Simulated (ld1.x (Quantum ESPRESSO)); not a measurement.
## Run report: Pa, pseudopotential generation

System: protactinium (Pa, Z = 91), core [Xe] 4f14 5d10, reference valence 5f2 6s2 6p6 6d0 7s0 7p0 (an ion of charge +3), valence charge 13.
Method: PAW potential, PBE, scalar-relativistic, made with ld1.x (Quantum ESPRESSO) 7.5.

Outcome:

- outcome: ended with an error
- hardware: 1 CPU thread, shared host

Diagnosis:

The generator stopped with the message “new_paw_hamiltonian: negative rho”. In words: the spherical valence density built from the smooth waves and the augmentation charge turned negative at some radius.

The input:
```
 &input
   title='Pa', zed=91., rel=1, dft='PBE', iswitch=3,
   config='[Rn] 5f2 6d0 7s0 7p0',
   nld=4, rlderiv=4.30, eminld=-7.0, emaxld=5.0, deld=0.02
 /
 &inputp
   pseudotype=3, lpaw=.true., tm=.true., lloc=-1, rcloc=1.95,
   nlcc=.true.,
   which_augfun='BESSEL', rmatch_augfun=1.15,
   file_pseudopw='Pa.UPF', file_wfcaegen='ae.wfc', file_wfcncgen='nc.wfc', file_beta='beta', file_chi='chi', file_wfcusgen='us.wfc'
 /
8
6S  1  0   2.00   0.00  2.00  2.50  0.0
7S  2  0   0.00   0.00  2.00  2.50  0.0
6P  2  1   6.00   0.00  2.50  3.02  0.0
7P  3  1   0.00   0.00  2.50  3.02  0.0
6D  3  2   0.00   0.00  3.65  3.95  0.0
6D  3  2   0.00  -1.25  3.65  3.95  0.0
5F  4  3   2.00   0.00  1.10  1.50  0.0
5F  4  3   0.00  -1.20  1.10  1.50  0.0
 &test
   configts(1)='5f2 6s2 6p6 6d0 7s0 7p0'
 /
```

Launched with:
```bash
ld1.x < Pa.in > Pa.out
```

Log:
```
     Program LD1 v.7.5
     --------------------------- All-electron run ----------------------------

     Pa
     scalar relativistic calculation

     atomic number is 91.00
     dft =PBE   lsd =0 sic =0 latt =0  beta=0.20 tr2=1.0E-14
     Exchange-correlation= PBE
                           (   1   4   3   4   0   0   0)
     mesh =1291 r(mesh) = 100.90107 a.u. xmin = -7.00 dx = 0.01250
     1 Ry =  13.60569312 eV, c = 137.03599908

     n l     nl                  e(Ry)          e(Ha)          e(eV)
     1 0     1S 1( 2.00)     -8311.0184     -4155.5092   -113077.1652
     2 0     2S 1( 2.00)     -1548.7568      -774.3784    -21071.9096
     2 1     2P 1( 6.00)     -1290.8641      -645.4320    -17563.1003
     3 0     3S 1( 2.00)      -390.7364      -195.3682     -5316.2391
     3 1     3P 1( 6.00)      -318.9816      -159.4908     -4339.9664
     4 0     4S 1( 2.00)      -100.0412       -50.0206     -1361.1305
     4 1     4P 1( 6.00)       -76.6046       -38.3023     -1042.2592
     3 2     3D 1(10.00)      -255.8977      -127.9489     -3481.6660
     5 0     5S 1( 2.00)       -23.2942       -11.6471      -316.9336
     5 1     5P 1( 6.00)       -16.1106        -8.0553      -219.1959
     4 2     4D 1(10.00)       -52.7251       -26.3625      -717.3614
     6 0     6S 1( 2.00)        -4.9900        -2.4950       -67.8925
     5 2     5D 1(10.00)        -8.4808        -4.2404      -115.3868
     4 3     4F 1(14.00)       -27.2831       -13.6415      -371.2049
     6 1     6P 1( 6.00)        -3.2529        -1.6264       -44.2575
     5 3     5F 1( 2.00)        -1.7836        -0.8918       -24.2675
     6 2     6D 1( 0.00)        -1.6107        -0.8053       -21.9143
     7 0     7S 1( 0.00)        -1.5743        -0.7872       -21.4198
     7 1     7P 1( 0.00)        -1.1551        -0.5775       -15.7158

     final scf error:  8.4E-15 reached in  30 iterations

     Etot =  -54409.164568 Ry,  -27204.582284 Ha, -740274.396186 eV

     Ekin =   63784.212149 Ry,   31892.106075 Ha,  867828.416598 eV
     Encl = -137415.007582 Ry,  -68707.503791 Ha,-1869626.423653 eV
     Eh   =   20145.826801 Ry,   10072.913401 Ha,  274097.937168 eV
     Exc  =    -924.195937 Ry,    -462.097968 Ha,  -12574.326298 eV

     normalization and overlap integrals

     s(1S/1S) =  1.000000  <r> =   0.0139  <r2> =    0.0003  r(max) =   0.0082
     s(2S/2S) =  1.000000  <r> =   0.0582  <r2> =    0.0040  r(max) =   0.0492
     s(2P/2P) =  1.000000  <r> =   0.0541  <r2> =    0.0036  r(max) =   0.0419
     s(3S/3S) =  1.000000  <r> =   0.1502  <r2> =    0.0258  r(max) =   0.1390
     s(3P/3P) =  1.000000  <r> =   0.1543  <r2> =    0.0276  r(max) =   0.1407
     s(4S/4S) =  1.000000  <r> =   0.3258  <r2> =    0.1197  r(max) =   0.3093
     s(4P/4P) =  1.000000  <r> =   0.3506  <r2> =    0.1395  r(max) =   0.3293
     s(3D/3D) =  1.000000  <r> =   0.1403  <r2> =    0.0230  r(max) =   0.1152
     s(5S/5S) =  1.000000  <r> =   0.6818  <r2> =    0.5194  r(max) =   0.6467
     s(5P/5P) =  1.000000  <r> =   0.7680  <r2> =    0.6617  r(max) =   0.7147
     s(4D/4D) =  1.000000  <r> =   0.3642  <r2> =    0.1526  r(max) =   0.3334
     s(6S/6S) =  1.000000  <r> =   1.5021  <r2> =    2.5153  r(max) =   1.3863
     s(5D/5D) =  1.000000  <r> =   0.9067  <r2> =    0.9337  r(max) =   0.8201
     s(4F/4F) =  1.000000  <r> =   0.3622  <r2> =    0.1539  r(max) =   0.2906
     s(6P/6P) =  1.000000  <r> =   1.8236  <r2> =    3.7206  r(max) =   1.6514
     s(5F/5F) =  1.000000  <r> =   1.4872  <r2> =    2.6844  r(max) =   1.1070
     s(6D/6D) =  1.000000  <r> =   2.6000  <r2> =    7.6329  r(max) =   2.2572
     s(7S/7S) =  1.000000  <r> =   3.3380  <r2> =   12.3421  r(max) =   3.1241
     s(7P/7P) =  1.000000  <r> =   4.0683  <r2> =   18.3560  r(max) =   3.8158

     ------------------------ End of All-electron run ------------------------

     --------------------- Generating PAW atomic setup --------------------

      Generating local potential from pseudized AE potential:
      Matching radius rcloc =   1.9500

      Local pseudo, rcloc= 1.943 Estimated cut-off energy=     6.25 Ry

      Computing core charge for nlcc:

       r > 1.18 : true rho core
       r < 1.18 : rho core = a sin(br)/r    a=  18.62  b=   2.28

      Integrated core pseudo-charge :  12.43
      Wfc-us  6S rcutus= 2.495  Estimated cut-off energy=     9.12 Ry
      Wfc-us  7S rcutus= 2.495  Estimated cut-off energy=    18.54 Ry
      Wfc-us  6P rcutus= 3.047  Estimated cut-off energy=     9.47 Ry
      Wfc-us  7P rcutus= 3.047  Estimated cut-off energy=    17.78 Ry
      Wfc-us  6D rcutus= 3.912  Estimated cut-off energy=     7.94 Ry
      Wfc-us  6D rcutus= 3.912  Estimated cut-off energy=    12.40 Ry
      Wfc-us  5F rcutus= 1.513  Estimated cut-off energy=    68.05 Ry
      Wfc-us  5F rcutus= 1.513  Estimated cut-off energy=    70.17 Ry

     Required augmentation: BESSEL   radius:    1.150000
     Suggested rho cutoff for augmentation: 114.15 Ry

 %%%%%%%%%%%%%%%%%%%%%%%%%%%%%%%%%%%%%%%%%%%%%%%%%%%%%%%%%%%%%%%%%%%%%%%%%%%%%%
     Error in routine new_paw_hamiltonian (1):
     negative rho
 %%%%%%%%%%%%%%%%%%%%%%%%%%%%%%%%%%%%%%%%%%%%%%%%%%%%%%%%%%%%%%%%%%%%%%%%%%%%%%

     stopping ...
```

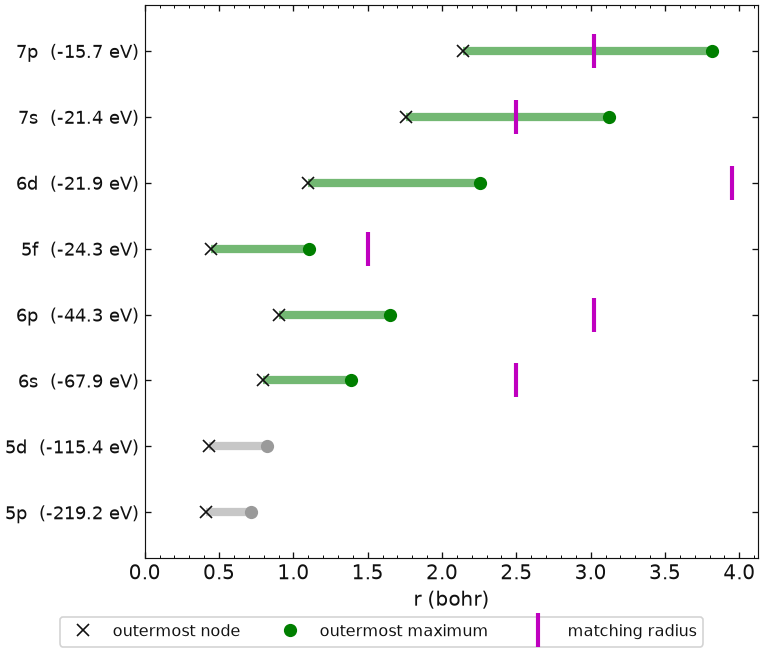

Figure 1. Outer shells of the all-electron reference atom: each bar runs from the outermost node (or the nucleus) to the outermost maximum of u(r); the tick is the radius chosen for the pseudo-wave. Shells without a tick have no pseudo-wave of their own. Levels, nodes and maxima are from ld1.x, scalar-relativistic.

- Radii against the shells: 6s: 2.50 bohr, outside the maximum; 6p: 3.02 bohr, outside the maximum; 5f: 1.50 bohr, outside the maximum; 6d: 3.95 bohr, outside the maximum; 7s: 2.50 bohr, between node and maximum; 7p: 3.02 bohr, between node and maximum.

Time and hardware: the calculation behind this lasted 0.23 s of wall time on one thread (processor not recorded).
